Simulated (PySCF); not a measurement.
C6H11BO2Si (SMILES COC1=CC=C(OC)[SiH2]B1)

The calculation's input:

```
{"job": {"kind": "nmr", "xc": "PBE0", "basis": "pcSseg-1"}, "charge": 0, "multiplicity": 1}
C     -3.842268     0.337034     0.629512
O     -2.688419     1.009086     0.207262
C     -1.471164     0.332807     0.248173
C     -0.455095     1.119481    -0.242726
C      0.934515     0.853416    -0.395949
C      1.551878    -0.301908    -0.054076
O      2.866687    -0.556864    -0.200111
C      3.715691     0.421862    -0.762166
Si     0.561920    -1.750949     0.688650
B     -1.267515    -1.081531     0.770882
H     -4.664260     1.036770     0.479524
H     -4.023770    -0.566928     0.037934
H     -3.789083     0.063368     1.688830
H     -0.763042     2.108744    -0.566968
H      1.500100     1.673784    -0.823660
H      4.711411    -0.018580    -0.776730
H      3.412012     0.670730    -1.783502
H      3.728155     1.332691    -0.155948
H      1.259087    -2.066505     1.950267
H      0.872017    -2.886928    -0.201689
H     -2.157777    -1.712638     1.203064
```

Command:

```sh
OMP_NUM_THREADS=1 python probes_run.py task.json out
```

Geometry: GFN2-xTB.

Computed with PBE0/pcSseg-1, SCF density, gas phase, non-relativistic (PySCF).

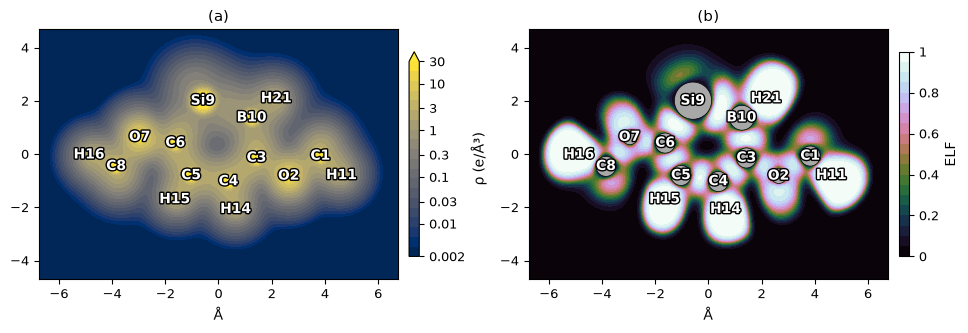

Figure 1. (a) electron density; (b) electron localisation function on the plane of atoms O2, C3 and B10. Grey discs cover the atomic cores in the ELF map.

Interpret the plot.

The plane passes through C, O, Si, B and H nuclei. C–O (1.35 Å): ρ at the midpoint is about 2.4 e/Å³, with its minimum of 2 e/Å³ about 0.5 Å from C; the ELF peaks at about 0.90 between the atoms: a polar covalent bond. C–C (1.35 Å): ρ is about 2.2 e/Å³ halfway; the ELF peaks at about 0.95 between the atoms, as expected for a covalent bond. C–B (1.52 Å): the density is about 1.5 e/Å³ at the midpoint; the ELF peaks at about 0.95 between the atoms (localised, covalent bonding). C–Si (1.91 Å): the density is about 0.92 e/Å³ at the midpoint; the ELF peaks at about 1 between the atoms (a covalent bond). Si–B (1.95 Å): ρ is about 0.85 e/Å³ halfway; the ELF peaks at about 1 between the atoms (a covalent bond). The ELF also peaks beside O2 and O7, away from the bonds: lone-pair regions.

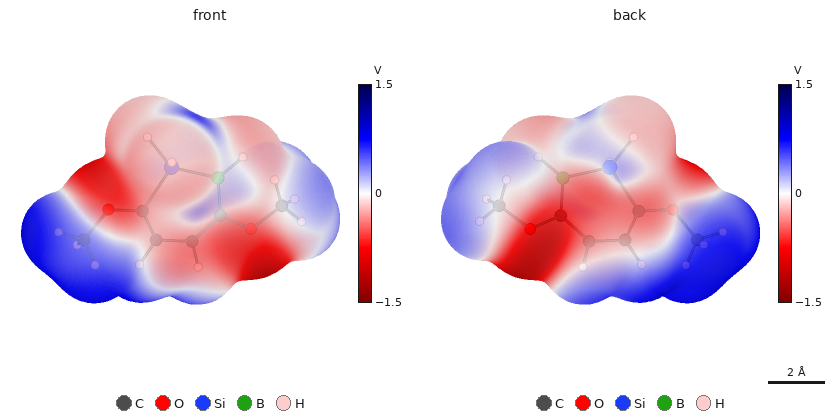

Figure 2. The molecular electrostatic potential painted on the density surface at 0.001 e/bohr³, seen from the front and from behind; the colour scale runs from red (negative) to blue (positive).

Which sites attract a positive test charge, and which a negative one?

A positive charge is drawn to the negative regions and a negative charge to the positive ones. The most negative region (about −1.2 V) lies over O2, the most positive (about +0.9 V) over C8, H15 and H16. O2 is a likely acceptor of a hydrogen bond.

Timing: the PBE0/pcSseg-1 NMR shielding run behind this (21 atoms in its input) took 79 s of wall time on one thread of AMD EPYC 7R43, with a peak memory of 1.1 GiB. The host was shared, so the time is rough.
